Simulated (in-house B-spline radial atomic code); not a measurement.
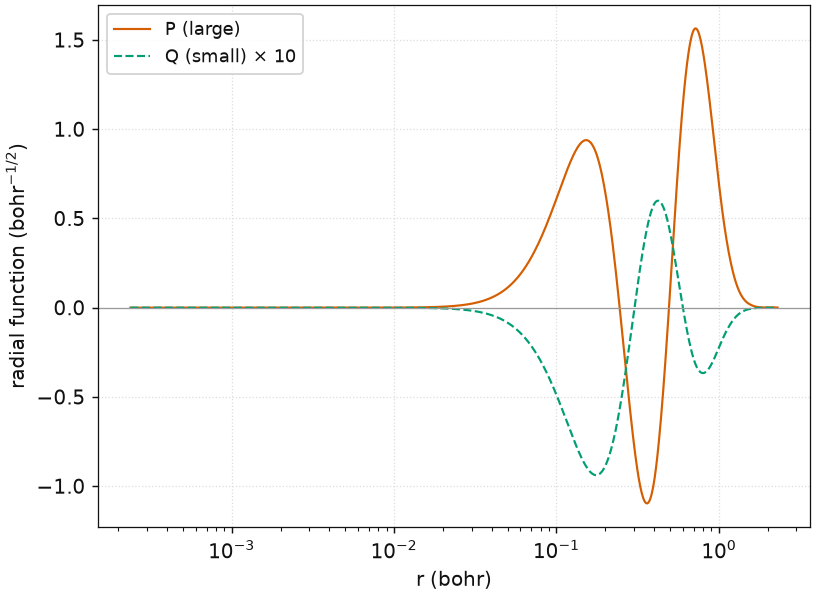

System: the polonium ion Po⁷¹⁺, configuration [Ne] 3s2 6f1 (open shells shared over both j by 2j + 1). Level of theory: Dirac-Hartree-Fock, average of configuration, Fermi nucleus, basis-set limit. Computed with an in-house B-spline radial code.

The plot shows the large and small radial components of the 6f7/2 spinor.

Read the plot.

The spinor has κ = −4: the large component has l = 3 and 2 radial nodes (r = 0.245 and 0.493 bohr), the small one has l = 4. The small component carries 0.20 % of the norm; ⟨r⟩ = 0.658 bohr and the eigenvalue is −1979 eV.

Time and hardware: the run behind this needed 0.31 s on one thread (processor not recorded).
